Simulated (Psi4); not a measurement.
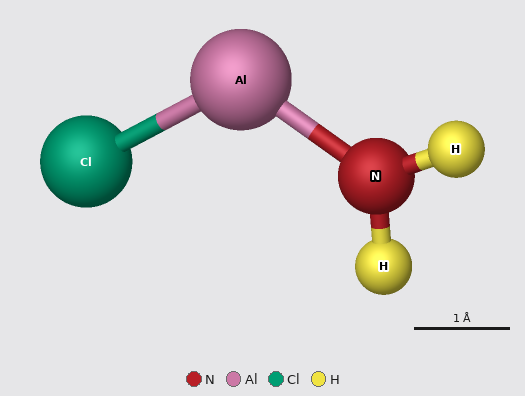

Figure 1. The input geometry (ball-and-stick view, seen at a tilt). Sticks mark near contacts. Bond lengths as drawn: Al–Cl 2.12 Å, Al–N 1.76 Å and H–N 1.01 Å.

**Field calculation of AlNH2Cl (part 1 of 2)**

AlNH2Cl, multiplicity 2, computed with SCS-MP2/6-311++G(3df,3pd), UHF, in an applied electric field (Psi4 1.11).

The geometry comes from this level: PBE0-D4/def2-TZVP (4 decimals).

## Input file (calc.py)
```python
import psi4
from rdkit import Chem

psi4.set_memory('1600 MB')
psi4.set_num_threads(1)
psi4.core.set_output_file('output.dat', False)

rd = Chem.SDMolSupplier('alclh2n.sdf', removeHs=False, sanitize=False)[0]
xyz = rd.GetConformer().GetPositions()
atoms = '\n'.join(f'{a.GetSymbol()} {x:.4f} {y:.4f} {z:.4f}' for a, (x, y, z) in zip(rd.GetAtoms(), xyz))
m = psi4.geometry('0 2\n' + atoms + '\nsymmetry c1\nno_reorient\nno_com')

psi4.set_options({
    'basis': '6-311++G(3df,3pd)',
    'reference': 'uhf',
    'scf_type': 'df',
    'freeze_core': True,
    'mp2_type': 'df',
    'perturb_h': True,
    'perturb_with': 'dipole',
    'perturb_dipole': [0.0, 0.005, 0.0],
    'basis_guess': 'STO-3G',
    'screening': 'density',
    'diis': False,
    'maxiter': 100,
})

e_tot, wfn = psi4.energy('scs-mp2', return_wfn=True)
print('E =', round(e_tot, 9))
for k, v in sorted(psi4.core.scalar_variables().items()):
    print(f'{k:45s} {v:18.10f}')
```

## File alclh2n.sdf
```

     RDKit          3D

  5  4  0  0  0  0  0  0  0  0999 V2000
   -0.5494    0.4617   -0.2320 N   0  0  0  0  0  0  0  0  0  0  0  0
    0.4026   -0.2916    1.0491 Al  0  0  0  0  0  2  0  0  0  0  0  0
    1.9070   -1.6497    0.4408 Cl  0  0  0  0  0  0  0  0  0  0  0  0
   -1.2936    1.1233   -0.0835 H   0  0  0  0  0  0  0  0  0  0  0  0
   -0.4166    0.2827   -1.2159 H   0  0  0  0  0  0  0  0  0  0  0  0
  2  1  1  0
  3  2  1  0
  4  1  1  0
  5  1  1  0
M  RAD  1   2   2
M  END
$$$$
```

Command:
```bash
python calc.py
```

## Output
```
//>>>>>>>>>>>>>>>>>>>>>>>>>>>>>>>>>>>//
  //      Guess SCF, STO-3G Basis      //
  //<<<<<<<<<<<<<<<<<<<<<<<<<<<<<<<<<<<//

   => Loading Basis Set <=

    Name: STO-3G
    Role: ORBITAL
    Keyword: BASIS

         ---------------------------------------------------------
                           SCF Castup computation
         ---------------------------------------------------------
                                   SCF
                              UHF Reference
                        1 Threads,   1525 MiB Core
         ---------------------------------------------------------

  ==> Geometry <==

    Molecular point group: c1
    Full point group: C1

    Geometry (in Angstrom), charge = 0, multiplicity = 2:

       Center              X                  Y                   Z               Mass
    ------------   -----------------  -----------------  -----------------  -----------------
         N           -0.549400000000     0.461700000000    -0.232000000000    14.003074004430
         AL           0.402600000000    -0.291600000000     1.049100000000    26.981538530000
         CL           1.907000000000    -1.649700000000     0.440800000000    34.968852682000
         H           -1.293600000000     1.123300000000    -0.083500000000     1.007825032230
         H           -0.416600000000     0.282700000000    -1.215900000000     1.007825032230

  Running in c1 symmetry.

  Rotational constants: A =      0.69567  B =      0.06638  C =      0.06060 [cm^-1]
  Rotational constants: A =  20855.58596  B =   1990.15011  C =   1816.78978 [MHz]
  Nuclear repulsion =  119.267187368278741

  Charge       = 0
  Multiplicity = 2
  Electrons    = 39
  Nalpha       = 20
  Nbeta        = 19

  ==> Algorithm <==

  SCF Algorithm Type is DF.
  DIIS disabled.
  MOM disabled.
  Fractional occupation disabled.
  Guess Type is SAD.
  Energy threshold   = 1.00e-08
  Density threshold  = 1.00e-08
  Integral threshold = 1.00e-12

  ==> Primary Basis <==

  Basis Set: STO-3G
    Blend: STO-3G
    Number of shells: 15
    Number of basis functions: 25
    Number of Cartesian functions: 25
    Spherical Harmonics?: true
    Max angular momentum: 1

   => Loading Basis Set <=

    Name: (STO-3G AUX)
    Role: JKFIT
    Keyword: DF_BASIS_SCF

  ==> Integral Setup <==

  DFHelper Memory: AOs need 0.003 GiB; user supplied 1.118 GiB.
  SCF_SUBTYPE=INCORE selected. In-core MEM_DF algorithm will be used.
  Using in-core AOs.

  ==> MemDFJK: Density-Fitted J/K Matrices <==

    J tasked:                   Yes
    K tasked:                   Yes
    wK tasked:                   No
    Memory [MiB]:              1144
    Algorithm:                 Core
    Schwarz Cutoff:           1E-12
    Mask sparsity (%):       3.5200
    Fitting Condition:        1E-10

   => Auxiliary Basis Set <=

  Basis Set: (STO-3G AUX)
    Blend: DEF2-UNIVERSAL-JKFIT
    Number of shells: 113
    Number of basis functions: 369
    Number of Cartesian functions: 443
    Spherical Harmonics?: true
    Max angular momentum: 4

  Perturbing V by 0.005000 mu(y).
  Minimum eigenvalue in the overlap matrix is 2.8481916816E-01.
  Reciprocal condition number of the overlap matrix is 1.3519620708E-01.
    Using symmetric orthogonalization.

  ==> Pre-Iterations <==

  SCF Guess: Superposition of Atomic Densities via on-the-fly atomic UHF (no occupation information).

   -------------------------
    Irrep   Nso     Nmo
   -------------------------
     A         25      25
   -------------------------
    Total      25      25
   -------------------------

  ==> Iterations <==

                           Total Energy        Delta E     RMS |[F,P]|

   @DF-UHF iter SAD:  -746.65992700198831   -7.46660e+02   0.00000e+00
   @DF-UHF iter   1:  -748.50480129374023   -1.84487e+00   1.04521e-02 ADIIS
   @DF-UHF iter   2:  -748.56035696661763   -5.55557e-02   3.05358e-03 ADIIS
   @DF-UHF iter   3:  -748.56450317708618   -4.14621e-03   9.29689e-04 ADIIS
   @DF-UHF iter   4:  -748.56493358542082   -4.30408e-04   2.81369e-04 ADIIS
   @DF-UHF iter   5:  -748.56497269896886   -3.91135e-05   1.46458e-04 ADIIS
   @DF-UHF iter   6:  -748.56498218857041   -9.48960e-06   1.10261e-04 ADIIS
   @DF-UHF iter   7:  -748.56498656290171   -4.37433e-06   9.21840e-05
   @DF-UHF iter   8:  -748.56499577245825   -9.20956e-06   4.27846e-05
   @DF-UHF iter   9:  -748.56499777494355   -2.00249e-06   2.05527e-05
   @DF-UHF iter  10:  -748.56499826647121   -4.91528e-07   1.07278e-05
   @DF-UHF iter  11:  -748.56499839947742   -1.33006e-07   5.75413e-06
   @DF-UHF iter  12:  -748.56499843840174   -3.89243e-08   3.20373e-06
   @DF-UHF iter  13:  -748.56499845050439   -1.21026e-08   1.81815e-06
   @DF-UHF iter  14:  -748.56499845444114   -3.93675e-09   1.05010e-06
   @DF-UHF iter  15:  -748.56499845576491   -1.32377e-09   6.13490e-07
   @DF-UHF iter  16:  -748.56499845622159   -4.56680e-10   3.61912e-07
   @DF-UHF iter  17:  -748.56499845638200   -1.60412e-10   2.15192e-07
   @DF-UHF iter  18:  -748.56499845643964   -5.76392e-11   1.28894e-07
   @DF-UHF iter  19:  -748.56499845646044   -2.08047e-11   7.77478e-08
   @DF-UHF iter  20:  -748.56499845646806   -7.61702e-12   4.72295e-08
   @DF-UHF iter  21:  -748.56499845647079   -2.72848e-12   2.88974e-08
   @DF-UHF iter  22:  -748.56499845647238   -1.59162e-12   1.78108e-08
   @DF-UHF iter  23:  -748.56499845647204    3.41061e-13   1.10588e-08
   @DF-UHF iter  24:  -748.56499845647329   -1.25056e-12   6.91687e-09
  Energy and wave function converged.

  ==> Post-Iterations <==

   @Spin Contamination Metric:   2.818116377E-03
   @S^2 Expected:                7.500000000E-01
   @S^2 Observed:                7.528181164E-01
   @S   Expected:                5.000000000E-01
   @S   Observed:                5.000000000E-01

    Orbital Energies [Eh]
    ---------------------

    Alpha Occupied:

       1A   -103.533738     2A    -57.811945     3A    -15.204296
       4A    -10.233545     5A     -7.677961     6A     -7.672110
       7A     -7.672096     8A     -4.750438     9A     -2.980056
      10A     -2.968415    11A     -2.967353    12A     -1.023049
      13A     -0.925667    14A     -0.560418    15A     -0.520143
      16A     -0.397876    17A     -0.336031    18A     -0.332121
      19A     -0.296341    20A     -0.217530

    Alpha Virtual:

      21A      0.318335    22A      0.478625    23A      0.579578
      24A      0.777278    25A      0.796038

    Beta Occupied:

       1A   -103.532794     2A    -57.800358     3A    -15.201115
       4A    -10.232185     5A     -7.673645     6A     -7.671737
       7A     -7.670986     8A     -4.727345     9A     -2.959590
      10A     -2.958888    11A     -2.947847    12A     -1.014167
      13A     -0.914502    14A     -0.555674    15A     -0.480538
      16A     -0.361317    17A     -0.332255    18A     -0.323701
      19A     -0.296781

    Beta Virtual:

      20A      0.224016    21A      0.377878    22A      0.513276
      23A      0.621943    24A      0.797856    25A      0.811600

    Final Occupation by Irrep:
              A
    DOCC [    19 ]
    SOCC [     1 ]
    NA   [    20 ]
    NB   [    19 ]

  @DF-UHF Final Energy:  -748.56499845647329

   => Energetics <=

    Nuclear Repulsion Energy =            119.2671873682787407
    One-Electron Energy =               -1279.9278178132421999
    Two-Electron Energy =                 412.0956319884903110
    Total Energy =                       -748.5649984564731767

  UHF NO Occupations:
  HONO-2 :   18  A 1.9994753
  HONO-1 :   19  A 1.9992156
  HONO-0 :   20  A 1.0000000
  LUNO+0 :   21  A 0.0007844
  LUNO+1 :   22  A 0.0005247
  LUNO+2 :   23  A 0.0000840
  LUNO+3 :   24  A 0.0000129

Computation Completed

  //>>>>>>>>>>>>>>>>>>>>>>>>>>>>>>>>>>>//
  //                SCF                //
  //<<<<<<<<<<<<<<<<<<<<<<<<<<<<<<<<<<<//

   => Loading Basis Set <=

    Name: 6-311++G(3DF,3PD)
    Role: ORBITAL
    Keyword: BASIS

         ---------------------------------------------------------
                                   SCF
                              UHF Reference
                        1 Threads,   1525 MiB Core
         ---------------------------------------------------------

  ==> Geometry <==

    Molecular point group: c1
    Full point group: C1

    Geometry (in Angstrom), charge = 0, multiplicity = 2:

       Center              X                  Y                   Z               Mass
    ------------   -----------------  -----------------  -----------------  -----------------
         N           -0.549400000000     0.461700000000    -0.232000000000    14.003074004430
         AL           0.402600000000    -0.291600000000     1.049100000000    26.981538530000
         CL           1.907000000000    -1.649700000000     0.440800000000    34.968852682000
         H           -1.293600000000     1.123300000000    -0.083500000000     1.007825032230
         H           -0.416600000000     0.282700000000    -1.215900000000     1.007825032230

  Running in c1 symmetry.

  Rotational constants: A =      0.69567  B =      0.06638  C =      0.06060 [cm^-1]
  Rotational constants: A =  20855.58596  B =   1990.15011  C =   1816.78978 [MHz]
  Nuclear repulsion =  119.267187368278741

  Charge       = 0
  Multiplicity = 2
  Electrons    = 39
  Nalpha       = 20
  Nbeta        = 19

  ==> Algorithm <==

  SCF Algorithm Type is DF.
  DIIS disabled.
  MOM disabled.
  Fractional occupation disabled.
  Guess Type is SAD.
  Energy threshold   = 1.00e-08
  Density threshold  = 1.00e-08
  Integral threshold = 1.00e-12

  ==> Primary Basis <==

  Basis Set: 6-311++G(3DF,3PD)
    Blend: 6-311++G(3DF,3PD)
    Number of shells: 63
    Number of basis functions: 169
    Number of Cartesian functions: 189
    Spherical Harmonics?: true
    Max angular momentum: 3

   => Loading Basis Set <=

    Name: (6-311++G(3DF,3PD) AUX)
    Role: JKFIT
    Keyword: DF_BASIS_SCF

  Computing basis projection from STO-3G to 6-311++G(3DF,3PD)

  ==> Integral Setup <==

  DFHelper Memory: AOs need 0.107 GiB; user supplied 1.118 GiB.
  SCF_SUBTYPE=INCORE selected. In-core MEM_DF algorithm will be used.
  Using in-core AOs.

  ==> MemDFJK: Density-Fitted J/K Matrices <==

    J tasked:                   Yes
    K tasked:                   Yes
    wK tasked:                   No
    Memory [MiB]:              1144
    Algorithm:                 Core
    Schwarz Cutoff:           1E-12
    Mask sparsity (%):       4.6567
    Fitting Condition:        1E-10

   => Auxiliary Basis Set <=

  Basis Set: (6-311++G(3DF,3PD) AUX)
    Blend: AUG-CC-PVTZ-JKFIT
    Number of shells: 142
    Number of basis functions: 488
    Number of Cartesian functions: 601
    Spherical Harmonics?: true
    Max angular momentum: 4

  Perturbing V by 0.005000 mu(y).
  Minimum eigenvalue in the overlap matrix is 1.9362410236E-04.
  Reciprocal condition number of the overlap matrix is 2.1672853669E-05.
    Using symmetric orthogonalization.

  ==> Pre-Iterations <==

  SCF Guess: Orbitals guess was supplied from a previous computation.

   -------------------------
    Irrep   Nso     Nmo
   -------------------------
     A        169     169
   -------------------------
    Total     169     169
   -------------------------

  ==> Iterations <==

                           Total Energy        Delta E     RMS |[F,P]|

   @DF-UHF iter   0:  -756.15003843562931   -7.56150e+02   4.36254e-02
   @DF-UHF iter   1:  -757.12364581608824   -9.73607e-01   1.52400e-03 ADIIS
   @DF-UHF iter   2:  -757.15477077615344   -3.11250e-02   4.33156e-04 ADIIS
   @DF-UHF iter   3:  -757.15944949766038   -4.67872e-03   2.12650e-04 ADIIS
   @DF-UHF iter   4:  -757.16044392147012   -9.94424e-04   1.04500e-04 ADIIS
   @DF-UHF iter   5:  -757.16063853082892   -1.94609e-04   4.86975e-05
   @DF-UHF iter   6:  -757.16074847753032   -1.09947e-04   2.55454e-05
   @DF-UHF iter   7:  -757.16077672810093   -2.82506e-05   1.27186e-05
   @DF-UHF iter   8:  -757.16078445715186   -7.72905e-06   7.43574e-06
   @DF-UHF iter   9:  -757.16078672200069   -2.26485e-06   4.01546e-06
   @DF-UHF iter  10:  -757.16078744130050   -7.19300e-07   2.57943e-06
   @DF-UHF iter  11:  -757.16078769162164   -2.50321e-07   1.53101e-06
   @DF-UHF iter  12:  -757.16078778766257   -9.60409e-08   1.04715e-06
   @DF-UHF iter  13:  -757.16078782815907   -4.04965e-08   6.76461e-07
   @DF-UHF iter  14:  -757.16078784671345   -1.85544e-08   4.80822e-07
   @DF-UHF iter  15:  -757.16078785580248   -9.08904e-09   3.30790e-07
   @DF-UHF iter  16:  -757.16078786048297   -4.68049e-09   2.41497e-07
   @DF-UHF iter  17:  -757.16078786298488   -2.50191e-09   1.73275e-07
   @DF-UHF iter  18:  -757.16078786435628   -1.37140e-09   1.28931e-07
   @DF-UHF iter  19:  -757.16078786511957   -7.63293e-10   9.49459e-08
   @DF-UHF iter  20:  -757.16078786555181   -4.32237e-10   7.15218e-08
   @DF-UHF iter  21:  -757.16078786579840   -2.46587e-10   5.34780e-08
   @DF-UHF iter  22:  -757.16078786593926   -1.40858e-10   4.05721e-08
   @DF-UHF iter  23:  -757.16078786602043   -8.11724e-11   3.06010e-08
   @DF-UHF iter  24:  -757.16078786606818   -4.77485e-11   2.33035e-08
   @DF-UHF iter  25:  -757.16078786609455   -2.63753e-11   1.76631e-08
   @DF-UHF iter  26:  -757.16078786610888   -1.43245e-11   1.34755e-08
   @DF-UHF iter  27:  -757.16078786611956   -1.06866e-11   1.02427e-08
   @DF-UHF iter  28:  -757.16078786612456   -5.00222e-12   7.82075e-09
  Energy and wave function converged.

  ==> Post-Iterations <==

   @Spin Contamination Metric:   2.768145729E-03
   @S^2 Expected:                7.500000000E-01
   @S^2 Observed:                7.527681457E-01
   @S   Expected:                5.000000000E-01
   @S   Observed:                5.000000000E-01

    Orbital Energies [Eh]
    ---------------------

    Alpha Occupied:

       1A   -104.800183     2A    -58.507838     3A    -15.539185
       4A    -10.527479     5A     -7.995907     6A     -7.993520
       7A     -7.993421     8A     -4.917257     9A     -3.233524
      10A     -3.229870    11A     -3.228491    12A     -1.124673
      13A     -1.059297    14A     -0.655919    15A     -0.614964
      16A     -0.517265    17A     -0.453204    18A     -0.451248
      19A     -0.411375    20A     -0.323125

    Alpha Virtual:
```

The Psi4 run behind this (5 atoms in its input) took 31 s (wall time) on one thread of Intel Xeon 6975P-C (Granite Rapids). The host was shared with other jobs, which can slow a run.
